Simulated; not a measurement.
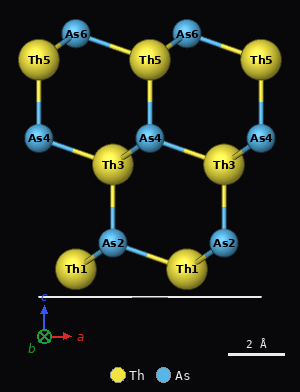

This is the input geometry for a relaxation of a slab of composition ThAs (cut from the F-43m phase). A ball-and-stick model of the 2 × 2 repeat of the cell, outlined in the plane, without the vacuum, seen along the b axis.

The slab is the (1 1 1) face of ThAs.

Level of theory: DFT PBEsol, scalar-relativistic, plane waves, PAW.

The input:
```yaml
crystal:
  lattice:
    - [4.6334024205, 0.0, 0.0]
    - [-2.3167012102, 4.0126442021, 0.0]
    - [0.0, 0.0, 23.5121037774]
  atoms:
    - { symbol: Th, position: [0.3333333333, 0.6666666667, 0.3189846417] }
    - { symbol: As, position: [0.6666666667, 0.3333333333, 0.3592102769] }
    - { symbol: Th, position: [0.6666666667, 0.3333333333, 0.4798871824] }
    - { symbol: As, position: [0.0, 0.0, 0.5201128176] }
    - { symbol: Th, position: [0.0, 0.0, 0.6407897231] }
    - { symbol: As, position: [0.3333333333, 0.6666666667, 0.6810153583] }
basis:
  ecutwfc: 420
kpoints:
  mp_grid: { grid: [9, 9, 1] }
hamiltonian:
  xc: pbesol
scf:
  occupations: { method: gaussian, width: 0.1 }
output:
  forces: true
  eigenvalues: true
  write_density: true
  write_potential: true
  elf: true
  volumetric_format: npy
relax:
  adjacent_minimum: "off"
  f_tol: 0.02
  max_steps: 60
efield:
  axis: 3
  dipole_correction: true
  ramp_width: 0.04
```

Command:
```bash
dft run input.yaml --threads 2 --pin off --max-ram 4096MiB --backend cpu --events-out ev --progress --plain --runs-dir out
```

Predict the outcome.

Over 4 geometry steps the energy falls by 0.129 eV per cell of the calculation. The largest force component goes from 0.63 to 0.0031 eV/Å. The largest move relative to the structure's centre is that of Th1, 0.27 Å along the normal (+c). Largest moves by element: Th 0.27 Å, As 0.10 Å. The cell doesn't change. Near-neighbour distances that change, for instance: Th1–As2 2.837 → 2.736 Å, Th5–As6 2.837 → 2.812 Å, As4–Th5 2.837 → 2.859 Å, As2–Th3 2.837 → 2.854 Å. Bond angles that change, for instance: Th1–As2–Th3 109.5° → 102.1°, Th1–As2–Th1 109.5° → 115.7°, As2–Th1–As2 109.5° → 115.7°.

The structure at the end:

```xyz
6
Lattice="4.6334 0.0000 0.0000 -2.3167 4.0126 0.0000 0.0000 0.0000 23.5121" Properties=species:S:1:pos:R:3 pbc="T T T"
Th    0.0000    2.6751    7.7702
As    2.3167    1.3375    8.3431
Th    2.3167    1.3375   11.1973
As    0.0000    0.0000   12.2140
Th    0.0000    0.0000   15.0728
As    0.0000    2.6751   15.9389
```

The end point in the same view:

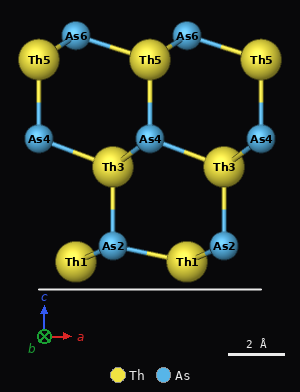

Run time: the PBEsol relaxation behind this (6 atoms in its input) needed 89 s (wall time) on 2 threads of Intel Xeon Platinum 8259CL (Skylake/Cascade Lake), with a peak memory of 0.82 GiB. The host was shared, and the program was a development build.
